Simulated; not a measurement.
# How the atoms of PbF₂ vibrate

PbF₂ in the trigonal space group P3̄m1; a = 3.994 Å and c = 4.137 Å. The arrows show how the atoms move in three of the vibrations at the zone centre; half a period later all arrows turn round. Modes computed with PBE+D4 by linear response (a plane-wave cutoff of 420 eV and 9 × 9 × 6 k-points), at the computed lattice constants.

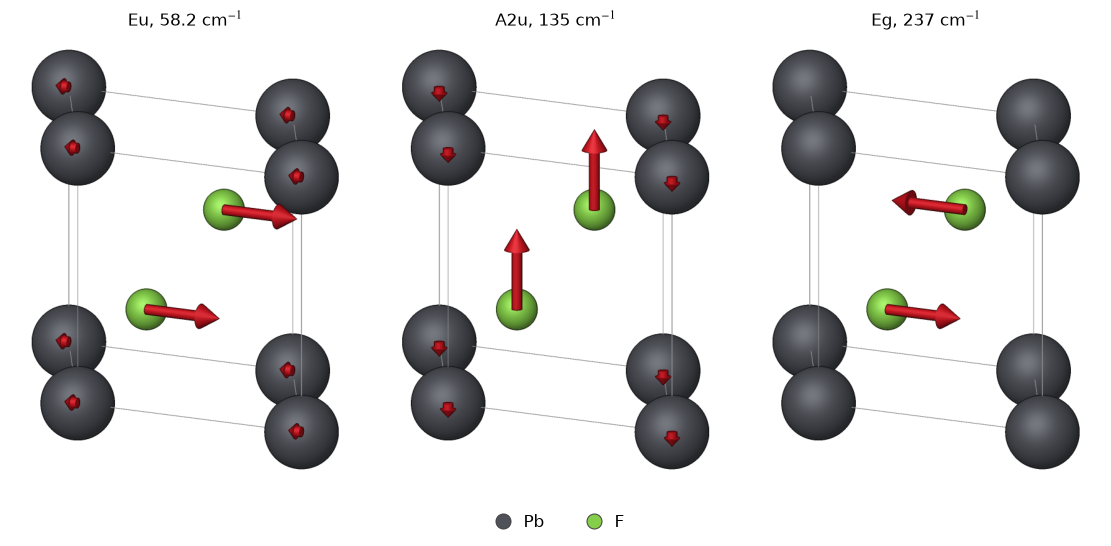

- The Eu mode at 58.2 cm⁻¹ is twofold, so the motion can also point elsewhere; in it F has 85 % of the kinetic energy. It absorbs infrared light.
- The A2u mode at 135 cm⁻¹: F has 85 % of the kinetic energy. It absorbs infrared light.
- The Eg mode at 237 cm⁻¹ is twofold, so the motion can also point elsewhere; in it only F atoms move. It absorbs no infrared light.
- For polar vibrations these are the transverse frequencies; the longitudinal partner, which the crystal's own electric field lifts, lies higher.

The structure was drawn up for calculations; no measured crystal of this kind stands behind it.

Run time: 2 min on 2 threads of Arm Neoverse V1, shared host (DFPT phonons, PBE+D4, PbF2, 3 atoms, k-mesh 9×9×6, cutoff 420 eV).
